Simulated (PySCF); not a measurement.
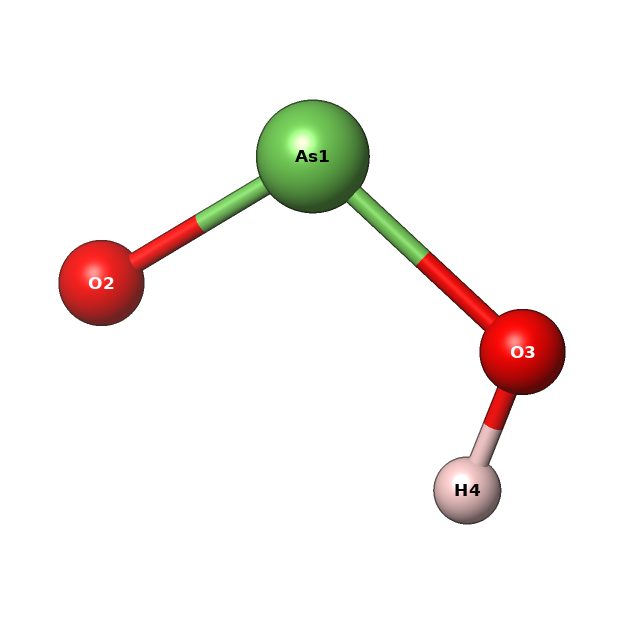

The atoms are numbered. Computed geometry: PBE0/def2-TZVP optimisation.

Estimate the angles O2–As1–O3, As1–O3–H4.

```
    angle  degrees
O2–As1–O3    105.5
As1–O3–H4    109.7
```

Run time: the run behind this (4 atoms in its input) needed 2.6 min on 4 threads (processor not recorded).
